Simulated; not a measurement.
# Cu4Sn: one candidate of a structure search, part 2 of 3

The task: take a trial cell of Cu4Sn to zero force and stress.

DFT PBE, scalar-relativistic, plane waves, PAW. Earlier steps stand in the parts before.

### 3 A loose first relaxation

Contents of input.yaml:

```yaml
crystal:
  lattice:
    - [-2.91971525, 2.91971525, 2.91971525]
    - [2.91971525, -2.91971525, 2.91971525]
    - [2.91971525, 2.91971525, -2.91971525]
  atoms:
    - { symbol: Cu, position: [0.34959999, 0.34959999, 0.34959999] }
    - { symbol: Cu, position: [0.65040001, 0.0, 0.0] }
    - { symbol: Cu, position: [0.0, 0.0, 0.65040001] }
    - { symbol: Cu, position: [0.0, 0.65040001, 0.0] }
    - { symbol: Sn, position: [0.0, 0.0, 0.0] }
basis:
  ecutwfc: 420
kpoints:
  mp_grid: { grid: [4, 4, 4] }
hamiltonian:
  xc: pbe
scf:
  occupations: { method: gaussian, width: 0.1 }
  lower_state_search: "off"
output:
  forces: true
  stress: true
  eigenvalues: true
relax:
  adjacent_minimum: "off"
  f_tol: 0.04
  max_steps: 70
  cell: { stress_tol: 0.4 }
```

On the command line:

```
$ dft run input.yaml --threads 1 --pin off --max-ram 2560MiB --backend cpu --events-out ev --progress --plain --runs-dir out
```

The log of the run:

```text
Warning: RAYON_NUM_THREADS=1 ignored (pool sized by the plan → 1); use --threads N
Engine: dft, x86_64-unknown-linux-gnu
Pseudopotentials: kind: paw
Pseudopotential: Cu, paw, valence charge 19, recommended cutoff 420 eV (normal), Cu.paw
Pseudopotential: Sn, paw, valence charge 14, recommended cutoff 420 eV (normal), Sn.paw
Functional definition: PBE
  parameter kappa = 0.804
  parameter beta = 0.06672455060314922
  exchange = pbe_x(kappa = kappa, mu = beta*pi^2/3)
  correlation = pbe_c(beta = beta)
Crystal: 5 atoms, lattice volume = 99.559 Å³
Basis set: ecut = 420 eV, 1961 PW (Γ), exchange–correlation on 72×72×72 points (8 copies of the dense FFT grid, shifted against one another)
Bands: 54, of which v1, the nominal top of the filled ones, is band 45 counted from 1 (44 counted from 0)
Symmetry: 24 space group operations
Space group: I-43m (ITA 217), of the structure as read, at distance tolerance 4.6e-5 Å
k-points: 8 of 64 (time reversal used)
Non-local potential: Cu, projectors of the file, l = 0: 3, l = 1: 2, l = 2: 3, l = 3: 1
Non-local potential: Sn, projectors of the file, l = 0: 2, l = 1: 2, l = 2: 2, l = 3: 2
PAW form: soft (Blöchl's): semilocal exchange-correlation on the pseudo side does not see the compensation charge
PAW one-centre angular grid: Cu, 590 points (default); XC on 64 Gauss nodes
PAW one-centre angular grid: Sn, 590 points (default); XC on 64 Gauss nodes
Initial density: superposition of atomic densities (neutral atoms: chi_scale 0, normalization atom), corrected by the library's trained network
Initial wavefunctions: pseudopotential atomic-orbital guess
Functional: x = pbe(κ = 0.804, μ = 0.2195149727645171), c = pbe(β = 0.06672455060314922)
SCF iter   1: F=—  HF=-32499.251627 eV  |F-HF|=—  |Δ(HF+E_count)|=         —  Δρ=1.77e-2  dr2=1.68e-1  ethr=1.77e-3  ⟨swp⟩=6.4  Hψ=1701  notcnv=0  defer=5
preconditioner: auto → Resta (q_TF=auto, 2.683 Å⁻¹)  ε∞=6.6  [insulator: Δε(μ)=0.174 eV  Ē_g=11.934 eV  σ=0.100 eV  W_gap=0.74  n_scr=42 (ndim 8)  ℏωp=28.3 eV  f_vac=0.153  D(μ)=0.68/eV (n_scr^D=0)  ε∞_Penn≈6.6]
SCF iter   2: F=—  HF=-32499.252432 eV  |F-HF|=—  |Δ(HF+E_count)|=   8.05e-4  Δρ=9.02e-3  dr2=4.08e-2  ethr=1.87e-4  ⟨swp⟩=3.0  Hψ=912  notcnv=0  defer=24
SCF iter   3: F=—  HF=-32499.235049 eV  |F-HF|=—  |Δ(HF+E_count)|=   1.74e-2  Δρ=4.90e-3  dr2=1.52e-2  ethr=4.53e-5  ⟨swp⟩=2.0  Hψ=776  notcnv=0  defer=24
SCF iter   4: F=—  HF=-32499.236187 eV  |F-HF|=—  |Δ(HF+E_count)|=   1.14e-3  Δρ=1.25e-3  dr2=1.73e-3  ethr=1.69e-5  ⟨swp⟩=2.1  Hψ=490  notcnv=0  defer=24
SCF iter   5: F=—  HF=-32499.236681 eV  |F-HF|=—  |Δ(HF+E_count)|=   4.95e-4  Δρ=4.06e-4  dr2=1.88e-4  ethr=1.92e-6  ⟨swp⟩=2.0  Hψ=579  notcnv=0  defer=24
SCF iter   6: F=—  HF=-32499.236811 eV  |F-HF|=—  |Δ(HF+E_count)|=   1.29e-4  Δρ=1.11e-4  dr2=1.57e-5  ethr=2.09e-7  ⟨swp⟩=2.0  Hψ=642  notcnv=0  defer=24
SCF iter   7: F=—  HF=-32499.236814 eV  |F-HF|=—  |Δ(HF+E_count)|=   3.67e-6  Δρ=7.39e-5  dr2=3.84e-6  ethr=1.74e-8  ⟨swp⟩=2.0  Hψ=642  notcnv=0  defer=24
SCF iter   8: F=—  HF=-32499.236816 eV  |F-HF|=—  |Δ(HF+E_count)|=   1.40e-6  Δρ=1.22e-5  dr2=2.28e-7  ethr=4.27e-9  ⟨swp⟩=2.0  Hψ=576  notcnv=0  defer=24
SCF iter   9: F=-32499.236816 eV  HF=-32499.236816 eV  |F-HF|=1.93e-8  |Δ(HF+E_count)|=   1.01e-7  Δρ=5.75e-6  dr2=2.92e-8  ethr=1.11e-10  ⟨swp⟩=9.1  Hψ=1870  notcnv=0
SCF 1 converged in 9 iterations: F = -32499.236816 eV  dr2 = 2.92e-8
relax step   1: F+E_penalty+E_count = -32499.23681570 eV  Δ(F+E_penalty+E_count) = +0.000e0 eV  max|allowed force component| = 1.458e1 eV/Å  Δτ_max = 0.0000 Å  P = +87.494 GPa  Ω = 99.559 Å³  (9 SCF iters, dr2 threshold 1.00e-7 eV, accepted)
Crystal: 5 atoms, lattice volume = 104.981 Å³
Basis set: ecut = 420 eV, 2093 PW (Γ), exchange–correlation on 72×72×72 points (8 copies of the dense FFT grid, shifted against one another)
Initial density: handed on by an earlier stage of this run
Initial wavefunctions: those handed on with the density
iter 1 solved again at ethr=2.49e-4 eV; its pass at ethr=3.10e-3 eV (dr2=2.24e-1 eV) is discarded
SCF iter   1: F=—  HF=-32514.067484 eV  |F-HF|=—  |Δ(HF+E_count)|=         —  Δρ=1.71e-2  dr2=2.31e-1  ethr=2.49e-4  ⟨swp⟩=1.4  Hψ=1959  notcnv=0
preconditioner: auto → Resta (q_TF=auto, 2.659 Å⁻¹)  ε∞=7.4  [insulator: Δε(μ)=0.669 eV  Ē_g=10.869 eV  σ=0.100 eV  W_gap=0.71  n_scr=42 (ndim 8)  ℏωp=27.6 eV  f_vac=0.157  D(μ)=1.13/eV (n_scr^D=0)  ε∞_Penn≈7.4]
SCF iter   2: F=—  HF=-32514.039409 eV  |F-HF|=—  |Δ(HF+E_count)|=   2.81e-2  Δρ=9.89e-3  dr2=7.09e-2  ethr=2.49e-4  ⟨swp⟩=2.0  Hψ=736  notcnv=0
SCF iter   3: F=—  HF=-32514.046367 eV  |F-HF|=—  |Δ(HF+E_count)|=   6.96e-3  Δρ=4.60e-3  dr2=1.39e-2  ethr=7.88e-5  ⟨swp⟩=2.0  Hψ=702  notcnv=0  defer=10
SCF iter   4: F=—  HF=-32514.050053 eV  |F-HF|=—  |Δ(HF+E_count)|=   3.69e-3  Δρ=5.86e-3  dr2=1.90e-2  ethr=1.54e-5  ⟨swp⟩=2.0  Hψ=828  notcnv=0  defer=10
SCF iter   5: F=—  HF=-32514.044281 eV  |F-HF|=—  |Δ(HF+E_count)|=   5.77e-3  Δρ=1.05e-3  dr2=1.04e-3  ethr=1.54e-5  ⟨swp⟩=2.2  Hψ=729  notcnv=0  defer=10
SCF iter   6: F=—  HF=-32514.044196 eV  |F-HF|=—  |Δ(HF+E_count)|=   8.51e-5  Δρ=2.33e-4  dr2=6.23e-5  ethr=1.15e-6  ⟨swp⟩=2.0  Hψ=590  notcnv=0  defer=10
SCF iter   7: F=—  HF=-32514.044219 eV  |F-HF|=—  |Δ(HF+E_count)|=   2.38e-5  Δρ=5.41e-5  dr2=5.58e-6  ethr=6.92e-8  ⟨swp⟩=2.0  Hψ=606  notcnv=0  defer=10
SCF iter   8: F=—  HF=-32514.044220 eV  |F-HF|=—  |Δ(HF+E_count)|=   9.50e-7  Δρ=3.15e-5  dr2=9.83e-7  ethr=6.20e-9  ⟨swp⟩=2.2  Hψ=604  notcnv=0  defer=10
SCF iter   9: F=-32514.044220 eV  HF=-32514.044220 eV  |F-HF|=2.34e-8  |Δ(HF+E_count)|=   1.16e-7  Δρ=4.39e-6  dr2=3.10e-8  ethr=5.56e-10  ⟨swp⟩=7.5  Hψ=1635  notcnv=0
SCF 2 converged in 9 iterations: F = -32514.044220 eV  dr2 = 3.10e-8
relax step   2: F+E_penalty+E_count = -32514.04422046 eV  Δ(F+E_penalty+E_count) = -1.481e1 eV  max|allowed force component| = 5.740e0 eV/Å  Δτ_max = 0.1950 Å  P = +31.149 GPa  Ω = 104.981 Å³  energy of the carried Pulay correction = -1.105e-2 eV  (9 SCF iters, dr2 threshold 5.00e-7 eV, accepted)
Crystal: 5 atoms, lattice volume = 96.587 Å³
Basis set: ecut = 420 eV, 1865 PW (Γ), exchange–correlation on 72×72×72 points (8 copies of the dense FFT grid, shifted against one another)
iter 1 solved again at ethr=3.14e-4 eV; its pass at ethr=3.10e-3 eV (dr2=2.82e-1 eV) is discarded
SCF iter   1: F=—  HF=-32518.804204 eV  |F-HF|=—  |Δ(HF+E_count)|=         —  Δρ=2.38e-2  dr2=2.79e-1  ethr=3.14e-4  ⟨swp⟩=1.5  Hψ=1946  notcnv=0
preconditioner: auto → Resta (q_TF=auto, 2.696 Å⁻¹)  ε∞=8.0  [insulator: Δε(μ)=0.670 eV  Ē_g=10.905 eV  σ=0.100 eV  W_gap=0.67  n_scr=42 (ndim 8)  ℏωp=28.8 eV  f_vac=0.108  D(μ)=0.96/eV (n_scr^D=0)  ε∞_Penn≈8.0]
SCF iter   2: F=—  HF=-32518.770956 eV  |F-HF|=—  |Δ(HF+E_count)|=   3.32e-2  Δρ=1.26e-2  dr2=1.01e-1  ethr=3.10e-4  ⟨swp⟩=2.0  Hψ=688  notcnv=0
SCF iter   3: F=—  HF=-32518.742091 eV  |F-HF|=—  |Δ(HF+E_count)|=   2.89e-2  Δρ=8.57e-3  dr2=3.93e-2  ethr=1.13e-4  ⟨swp⟩=2.0  Hψ=729  notcnv=0  defer=24
SCF iter   4: F=—  HF=-32518.733807 eV  |F-HF|=—  |Δ(HF+E_count)|=   8.28e-3  Δρ=2.59e-3  dr2=4.56e-3  ethr=4.36e-5  ⟨swp⟩=2.2  Hψ=728  notcnv=0  defer=24
SCF iter   5: F=—  HF=-32518.732790 eV  |F-HF|=—  |Δ(HF+E_count)|=   1.02e-3  Δρ=4.82e-4  dr2=2.33e-4  ethr=5.06e-6  ⟨swp⟩=2.1  Hψ=628  notcnv=0  defer=24
SCF iter   6: F=—  HF=-32518.732806 eV  |F-HF|=—  |Δ(HF+E_count)|=   1.57e-5  Δρ=8.45e-5  dr2=7.80e-6  ethr=2.59e-7  ⟨swp⟩=2.1  Hψ=628  notcnv=0  defer=24
SCF iter   7: F=—  HF=-32518.732806 eV  |F-HF|=—  |Δ(HF+E_count)|=   5.55e-7  Δρ=5.62e-5  dr2=2.80e-6  ethr=8.66e-9  ⟨swp⟩=2.0  Hψ=611  notcnv=0  defer=24
SCF iter   8: F=-32518.732806 eV  HF=-32518.732806 eV  |F-HF|=3.77e-8  |Δ(HF+E_count)|=   1.35e-7  Δρ=9.44e-6  dr2=8.16e-8  ethr=5.56e-10  ⟨swp⟩=7.5  Hψ=1935  notcnv=0
SCF 3 converged in 8 iterations: F = -32518.732806 eV  dr2 = 8.16e-8
relax step   3: F+E_penalty+E_count = -32518.73280605 eV  Δ(F+E_penalty+E_count) = -4.689e0 eV  max|allowed force component| = 3.211e0 eV/Å  Δτ_max = 0.1941 Å  P = +17.043 GPa  Ω = 96.587 Å³  energy of the carried Pulay correction = +6.316e-3 eV  (8 SCF iters, dr2 threshold 5.00e-7 eV, accepted)
[... 13 lines left out ...]
relax step   4: F+E_penalty+E_count = -32521.27716496 eV  Δ(F+E_penalty+E_count) = -2.544e0 eV  max|allowed force component| = 1.444e0 eV/Å  Δτ_max = 0.1947 Å  P = +9.763 GPa  Ω = 90.472 Å³  energy of the carried Pulay correction = +1.993e-2 eV  (8 SCF iters, dr2 threshold 5.00e-7 eV, accepted)
[... 12 lines left out ...]
relax step   5: F+E_penalty+E_count = -32522.18104051 eV  Δ(F+E_penalty+E_count) = -9.039e-1 eV  max|allowed force component| = 5.076e-3 eV/Å  Δτ_max = 0.1759 Å  P = -1.217 GPa  Ω = 98.919 Å³  energy of the carried Pulay correction = +1.345e-3 eV  (8 SCF iters, dr2 threshold 5.00e-7 eV, accepted)
[... 10 lines left out ...]
relax step   6: F+E_penalty+E_count = -32522.19122517 eV  Δ(F+E_penalty+E_count) = -1.018e-2 eV  max|allowed force component| = 1.068e-3 eV/Å  Δτ_max = 0.0007 Å  P = -0.245 GPa  Ω = 97.408 Å³  energy of the carried Pulay correction = +4.551e-3 eV  (6 SCF iters, dr2 threshold 5.00e-7 eV, accepted)
[... 10 lines left out ...]
relax step   7: F+E_penalty+E_count = -32522.19022023 eV  Δ(F+E_penalty+E_count) = +1.005e-3 eV  max|allowed force component| = 1.069e-3 eV/Å  Δτ_max = 0.0000 Å  P = -0.500 GPa  Ω = 97.408 Å³  stress off target by 5.00e-1 GPa  SCF on the basis re-selected at this cell (its energy is not comparable with the rows above)  (6 SCF iters)
[... 10 lines left out ...]
relax step   8: F+E_penalty+E_count = -32522.19172373 eV  Δ(F+E_penalty+E_count) = -1.503e-3 eV  max|allowed force component| = 7.143e-6 eV/Å  Δτ_max = 0.0002 Å  P = -0.022 GPa  Ω = 96.704 Å³  energy of the carried Pulay correction = +3.488e-4 eV  (5 SCF iters, dr2 threshold 5.00e-7 eV, accepted)
iter 1 solved again at ethr=5.40e-8 eV; its pass at ethr=3.10e-3 eV (dr2=4.86e-5 eV) is discarded
SCF iter   1: F=—  HF=-32522.191548 eV  |F-HF|=—  |Δ(HF+E_count)|=         —  Δρ=1.83e-5  dr2=2.08e-7  ethr=5.40e-8  ⟨swp⟩=3.6  Hψ=2739  notcnv=0
preconditioner: auto → Resta (q_TF=auto, 2.696 Å⁻¹)  ε∞=8.0  [insulator: Δε(μ)=0.704 eV  Ē_g=10.874 eV  σ=0.100 eV  W_gap=0.67  n_scr=42 (ndim 8)  ℏωp=28.8 eV  f_vac=0.089  D(μ)=0.98/eV (n_scr^D=0)  ε∞_Penn≈8.0]
SCF iter   2: F=—  HF=-32522.191520 eV  |F-HF|=—  |Δ(HF+E_count)|=   2.75e-5  Δρ=1.09e-5  dr2=1.16e-7  ethr=2.31e-10  ⟨swp⟩=2.0  Hψ=774  notcnv=0
SCF iter   3: F=—  HF=-32522.191520 eV  |F-HF|=—  |Δ(HF+E_count)|=  1.42e-10  Δρ=1.21e-5  dr2=7.67e-8  ethr=1.29e-10  ⟨swp⟩=2.1  Hψ=650  notcnv=0
SCF iter   4: F=—  HF=-32522.191520 eV  |F-HF|=—  |Δ(HF+E_count)|=   1.06e-8  Δρ=2.46e-6  dr2=7.91e-9  ethr=8.53e-11  ⟨swp⟩=2.0  Hψ=594  notcnv=0
SCF iter   5: F=-32522.191520 eV  HF=-32522.191520 eV  |F-HF|=1.24e-9  |Δ(HF+E_count)|=  7.02e-10  Δρ=1.31e-6  dr2=1.54e-9  ethr=3.56e-12  ⟨swp⟩=5.6  Hψ=1617  notcnv=0
SCF 9 converged in 5 iterations: F = -32522.191520 eV  dr2 = 1.54e-9
relax step   9: F+E_penalty+E_count = -32522.19152016 eV  Δ(F+E_penalty+E_count) = +2.036e-4 eV  max|allowed force component| = 6.643e-6 eV/Å  Δτ_max = 0.0000 Å  P = -0.017 GPa  Ω = 96.704 Å³  stress off target by 1.74e-2 GPa  SCF on the basis re-selected at this cell (its energy is not comparable with the rows above)  (5 SCF iters)
basis re-selected at this cell: Δ(F+E_penalty+E_count) = +2.036e-4 eV, ΔP = +0.005 GPa vs the last step (what re-selecting the basis moved, of the pressure what is left beyond the Pulay correction that the steps carried, after the strain that the cell walked since its last selection, with what the two solves' SCF thresholds leave and, on support functions, any second-order correction that the steps lacked; it is no measure of the basis error at this ecutwfc). This SCF's stress stands 1.74e-2 GPa from its target on what of the cell is left free (relax.cell.stress_tol is 4.00e-1 GPa) and its largest allowed force component is 6.64e-6 eV/Å (relax.f_tol is 4.00e-2 eV/Å): within both
SCF converged after 5 iterations
Free energy (F): -32522.191520 eV
Harris-Foulkes:  -32522.191520 eV  (|F-HF|=1.24e-9)
Internal energy: -32522.186622 eV  (E = F + TS)
E sigma→0 (E₀):  -32522.189071 eV
Entropy (-TS):   -0.004898 eV (-0.980 meV/atom)
Fermi energy:    9.694730 eV
--- Per-component energies (eV) ---
  E_band       = -2002.100298
  E_kinetic    = 1387.691781
  E_local      = -21346.375878  (includes V_loc(G=0)·N_el)
  E_nonlocal   = 1556.128275
  E_hartree    = 9583.156503
  E_xc         = -732.967714
  E_vxc        = -548.092275  (∫ρ·V_xc dr)
  E_paw        = -10817.957504  (= ΣΔE_a)
  E_vpaw       = -2217.759049  (= ΣTr[D̂ρ^β])
  E_aug_tail   = 0.000960  (compensation charges beyond the density's cutoff)
  E_ewald      = -12151.863045
  E_smearing   = -0.004898  (= −TS)
  E_closure    = 0.000000  (closes the sum)
  Σ components = -32522.191520   (vs F -32522.191520, Δ=0.00e0)
--- Forces (eV/Å), atoms counted from 1 ---
  atom   1  Cu     0.00000664     0.00000664     0.00000664
  atom   2  Cu     0.00000664    -0.00000664    -0.00000664
  atom   3  Cu    -0.00000664    -0.00000664     0.00000664
  atom   4  Cu    -0.00000664     0.00000664    -0.00000664
  atom   5  Sn    -0.00000000    -0.00000000     0.00000000
  max |Σ_I F_I| component: 4.24e-21 eV/Å
--- Stress (GPa, compression-positive) ---
       -0.017436       0.000000      -0.000000
       -0.000000      -0.017436       0.000000
        0.000000       0.000000      -0.017436
  P = ⅓ Tr σ = -0.0174 GPa (-0.174 kbar)
--- Band table (eV; the first three rows and the last of 8) ---
  k-point 0: bands = ["-102.0924", "-102.0909", "-102.0909", "-102.0909", "-59.6133", "-59.6133", "-59.6133", "-59.6034", "-59.4257", "-59.4257", "-59.4257", "-59.4180", "-59.4180", "-59.4180", "-59.4127", "-59.4127", "-10.9975", "-10.9975", "-10.9975", "-10.8928", "-10.8928", "0.4329", "6.2883", "6.8888", "6.8888", "7.1575", "7.1575", "7.1575", "7.1944", "7.1944", "7.7474", "7.7474", "7.7474", "7.9490", "7.9490", "7.9490", "8.1900", "8.1900", "8.1900", "8.4395", "8.4395", "8.4395", "8.6321", "8.6321", "8.6321", "12.4692", "12.7731", "12.7731", "12.7731", "13.0612", "13.0612", "13.0612", "16.8268", "16.8268"]
  k-point 1: bands = ["-102.0922", "-102.0912", "-102.0910", "-102.0910", "-59.6134", "-59.6132", "-59.6118", "-59.6048", "-59.4249", "-59.4249", "-59.4238", "-59.4189", "-59.4189", "-59.4173", "-59.4146", "-59.4135", "-10.9971", "-10.9911", "-10.9848", "-10.8919", "-10.8917", "0.8286", "5.8934", "6.6318", "6.7146", "6.8162", "7.0151", "7.2900", "7.3010", "7.3059", "7.4095", "7.5375", "7.6263", "7.7250", "7.8826", "7.9532", "8.0483", "8.0500", "8.1371", "8.1404", "8.2139", "8.2457", "8.2543", "9.3023", "9.3350", "10.9773", "11.2772", "13.0471", "13.8536", "14.5008", "15.2925", "15.7648", "17.5555", "17.9655"]
  k-point 2: bands = ["-102.0917", "-102.0916", "-102.0909", "-102.0909", "-59.6134", "-59.6132", "-59.6084", "-59.6083", "-59.4238", "-59.4238", "-59.4201", "-59.4201", "-59.4192", "-59.4191", "-59.4154", "-59.4154", "-10.9966", "-10.9846", "-10.9720", "-10.8909", "-10.8905", "1.3977", "4.7201", "6.1407", "6.7200", "7.1015", "7.1825", "7.2126", "7.3346", "7.4364", "7.5771", "7.6379", "7.6494", "7.6891", "7.7055", "7.7864", "7.8041", "7.8418", "7.9481", "7.9813", "8.0836", "8.1032", "8.1249", "9.4926", "9.6639", "10.3675", "10.7971", "13.9947", "15.2476", "15.4452", "15.8979", "17.8376", "18.2977", "18.6889"]
  k-point 7: bands = ["-102.0917", "-102.0917", "-102.0917", "-102.0903", "-59.6184", "-59.6085", "-59.6085", "-59.6085", "-59.4267", "-59.4267", "-59.4208", "-59.4208", "-59.4208", "-59.4135", "-59.4135", "-59.4135", "-10.9710", "-10.9710", "-10.9710", "-10.8893", "-10.8893", "2.3250", "4.9832", "4.9832", "4.9832", "7.1165", "7.1165", "7.1165", "7.2154", "7.2154", "7.2154", "7.6680", "7.6680", "7.6680", "7.8835", "7.9207", "7.9207", "7.9207", "8.2338", "8.2338", "8.4743", "8.4743", "9.3067", "9.3067", "9.3067", "9.3306", "9.3306", "15.3523", "15.3523", "15.3523", "17.8127", "17.8600", "17.8600", "17.8600"]
--- Relaxed structure (7 steps of the walk, 7 accepted, 2 SCFs on fresh bases) ---
  F+E_penalty+E_count = -32522.19152016 eV   max|allowed force component| = 6.643e-6 eV/Å   (the final SCF, on the basis selected at the relaxed cell)
  cell:  # Å, volume = 96.7041 Å³
    - [-2.8915342343449435, 2.8915342343449435, 2.8915342343449435]
    - [2.8915342343449435, -2.8915342343449435, 2.8915342343449435]
    - [2.8915342343449435, 2.8915342343449435, -2.8915342343449435]
  atoms:
    - { symbol: Cu, position: [0.49999978044050886, 0.49999978044050886, 0.49999978044050886] }
    - { symbol: Cu, position: [0.5000002195594911, -5.551115123125783e-17, -5.551115123125783e-17] }
    - { symbol: Cu, position: [0.0, 5.551115123125783e-17, 0.5000002195594913] }
    - { symbol: Cu, position: [0.0, 0.5000002195594913, 5.551115123125783e-17] }
    - { symbol: Sn, position: [-8.080321967453702e-18, -2.374244420009523e-18, -5.701435818372808e-18] }
```

Wall time 50 s (1 thread of Intel Xeon at 2.70GHz, shared host); peak memory 0.39 GiB.

Relaxation path:

| step | E - E(step 1) (eV/cell) | largest force component (eV/Å) | pressure (GPa) | volume (Å³) |
| --- | --- | --- | --- | --- |
| 1 | 0.0000 | 14.5755 | 87.49 | 99.56 |
| 2 | -14.8074 | 5.7399 | 31.15 | 104.98 |
| 3 | -19.4960 | 3.2108 | 17.04 | 96.59 |
| 4 | -22.0403 | 1.4437 | 9.76 | 90.47 |
| 5 | -22.9442 | 0.0051 | -1.22 | 98.92 |
| 6 | -22.9544 | 0.0011 | -0.24 | 97.41 |
| 7 | -22.9534 | 0.0011 | -0.50 | 97.41 |
| 8 | -22.9549 | 0.0000 | -0.02 | 96.70 |
| 9 | -22.9547 | 0.0000 | -0.02 | 96.70 |

Step 1 is the start. Steps 7, 9 each repeat the geometry before them on a plane-wave basis chosen anew, so the energy can jump there without any move.

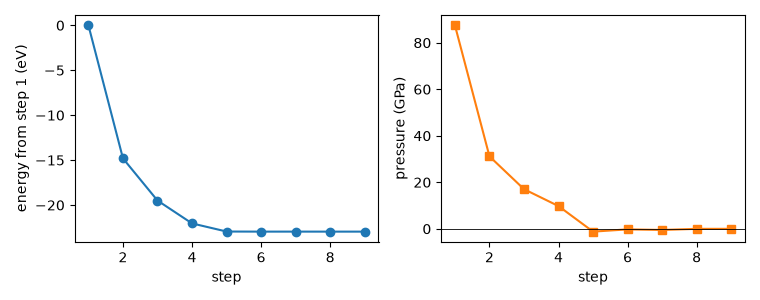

Energy and pressure along the relaxation.

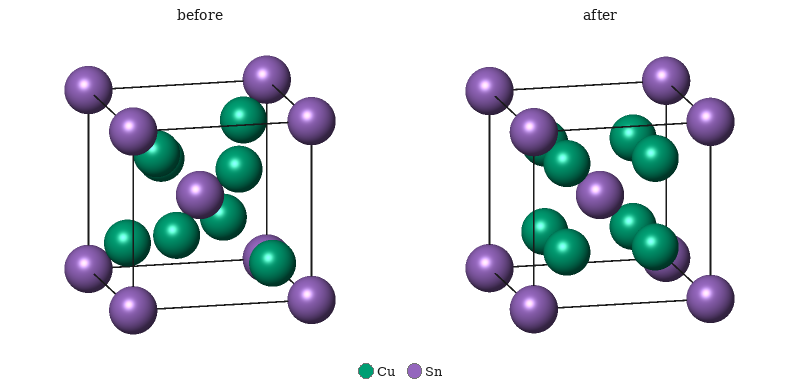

The structure before (left) and after (right) the relaxation, drawn at the same scale.

Lengths and angles in the start's conventional setting:

|  | before | after | change |
| --- | --- | --- | --- |
| a (Å) | 5.839 | 5.783 | -1.0 % |
| b (Å) | 5.839 | 5.783 | -1.0 % |
| c (Å) | 5.839 | 5.783 | -1.0 % |
| volume (Å³/atom) | 19.91 | 19.34 | -2.9 % |
| shortest distance (Å) | 1.768 | 2.504 | +41.6 % |
| space group (0.01 Å) | I-43m | Im-3m | changed |

[end of part 2 of 3]
